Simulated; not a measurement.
## Electronic structure of CH6FOSi (SMILES C[OH+][SiH2]F) (charge +1) in real space

```yaml
atoms:
  - { symbol: C, position_ang: [0.4023, -0.9645, -1.3262] }
  - { symbol: F, position_ang: [1.0266, 1.7613, 0.5307] }
  - { symbol: O, position_ang: [-0.3116, -0.4416, -0.1288] }
  - { symbol: Si, position_ang: [0.4797, 0.4404, 1.2427] }
  - { symbol: H, position_ang: [1.3934, -1.2737, -0.9757] }
  - { symbol: H, position_ang: [-1.2643, -0.3005, -0.2909] }
  - { symbol: H, position_ang: [1.5629, -0.4764, 1.6128] }
  - { symbol: H, position_ang: [0.4682, -0.1605, -2.0690] }
  - { symbol: H, position_ang: [-0.1673, -1.8280, -1.6873] }
  - { symbol: H, position_ang: [-0.6733, 0.6833, 2.1177] }
```

Geometry: B3LYP-D3(BJ)/def2-SVP.

Method: isolated molecule in a Gaussian basis; Kohn-Sham density functional theory, functional PBE0.

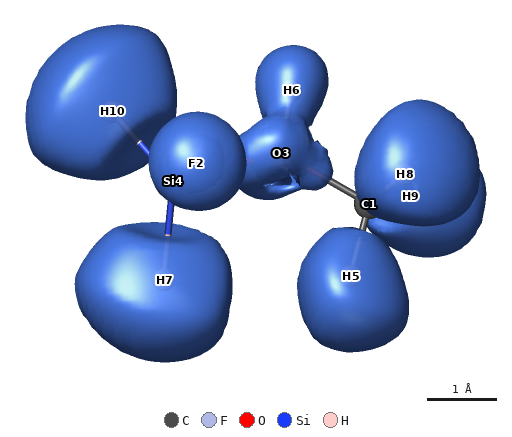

Figure 1. Isosurface of the electron localisation function at 0.8 (blue), seen at an oblique angle. Only the valence region is drawn (cores and ρ < 0.01 e/Å³ removed).

> Describe the localisation domains.

The ELF exceeds this value in five regions around hydrogen nuclei, one region wrapped around F (its lone pairs, merged into a ring or cap) and one joined region spread over several atoms (H, O), in which their bonds and any lone pairs are merged. Along the contacts the grid gives the following. C–O (1.49 Å): the ELF peaks at about 0.90 between the atoms: a polar covalent bond. Si–F (1.60 Å): the ELF peaks at about 0.85 in the valence shell of F, 0.6 Å from its nucleus, and is about 0.55 at the midpoint.

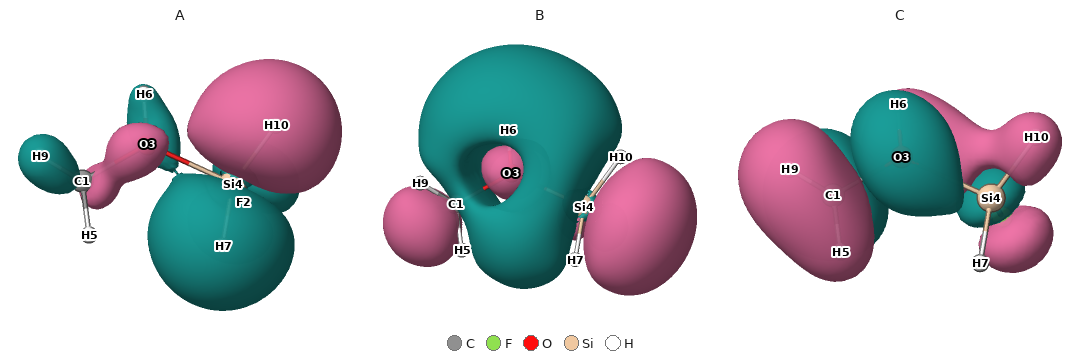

Figure 2. Three frontier orbitals at ±0.06 Å⁻³ᐟ² (teal and pink are the two phases), in no order.

> Which picture is the HOMO−1, the HOMO and the LUMO?

C is the HOMO−1 (−16.06 eV). It lies mainly on O3 (about 40 %), C1 (about 25 %), H8 (about 15 %) and H9 (about 5 %); π-antibonding (π*) across O3–C1. A is the HOMO (−15.56 eV). It lies mainly on Si4 (about 35 %), H7 (about 25 %), H10 (about 20 %) and F2 (about 15 %). B is the LUMO (−5.94 eV). Its weight (Hirshfeld) is mainly on Si4 (about 40 %), H6 (about 20 %), O3 (about 15 %) and C1 (about 10 %).

> What is the HOMO–LUMO gap?

9.62 eV between the orbital energies.

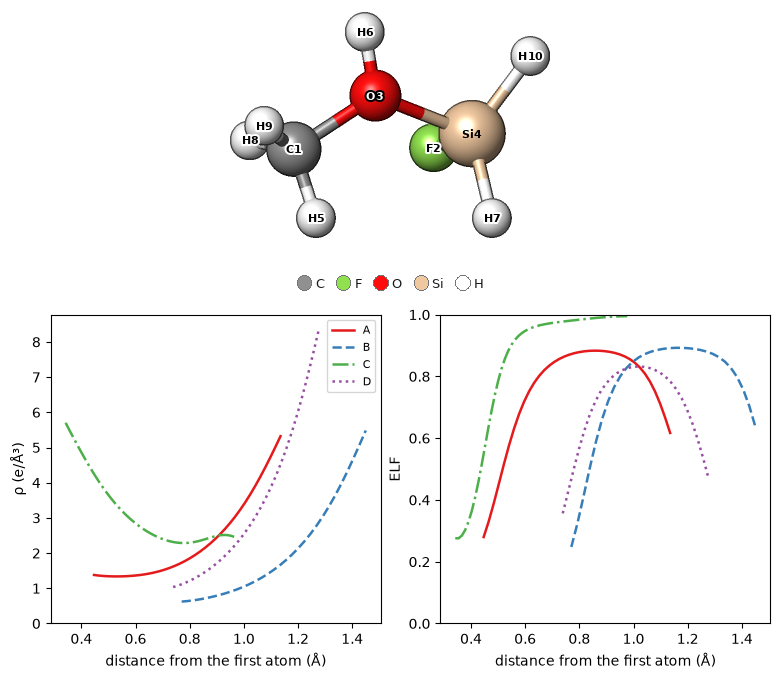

Figure 3. Electron density and ELF along straight lines between neighbouring atoms. The curves leave out the atomic cores. The structure is drawn too.

> Which curve belongs to which contact (C–O, O–H, Si–F and Si–O)? The first atom named is at distance zero.

Curve A: C–O (1.49 Å): the density is about 1.6 e/Å³ at the midpoint, with its minimum of 1.3 e/Å³ about 0.5 Å from C; the ELF peaks at about 0.90 between the atoms: a polar covalent bond. Curve B: Si–O (1.81 Å): ρ is about 0.8 e/Å³ halfway; the ELF peaks at about 0.90 between the atoms: a shared but strongly polarised pair. Curve C: O–H (0.98 Å): the density is about 3.8 e/Å³ at the midpoint; the ELF climbs to about 1 towards the hydrogen, as it does in any bond to H: an ordinary covalent bond to hydrogen. Curve D: Si–F (1.60 Å): ρ at the midpoint is about 1.2 e/Å³; the ELF peaks at about 0.85 in the valence shell of F, 0.6 Å from its nucleus, and is about 0.55 at the midpoint.

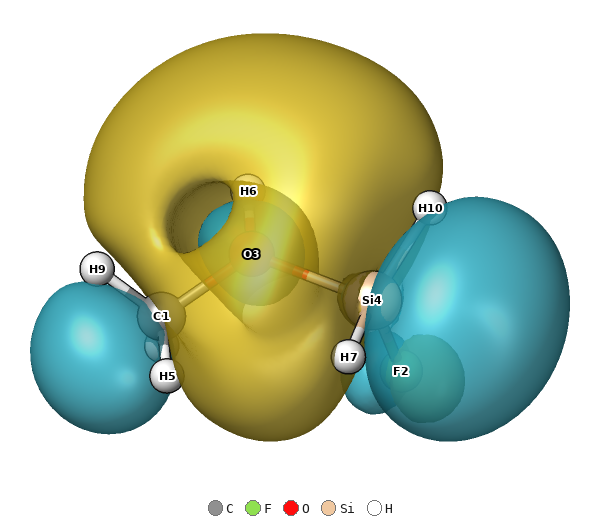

Figure 4. The LUMO at ±0.05 Å⁻³ᐟ² (yellow and cyan are the two phases), seen at a tilt.

> Describe this orbital and give its energy.

By Hirshfeld shares it lies mainly on Si4 (about 40 %), H6 (about 20 %), O3 (about 15 %) and C1 (about 10 %). Its energy is −5.94 eV.

Time and hardware: the run behind this (10 atoms in its input) took 24 s of wall time on one thread of Intel Xeon at 2.5 GHz (Skylake/Cascade Lake). The command was `dft run input.yaml --threads 1 --pin off --max-ram 2610MiB --events-out events.jsonl --progress --plain --runs-dir runs`. The host was shared with other jobs. The program was a development build.
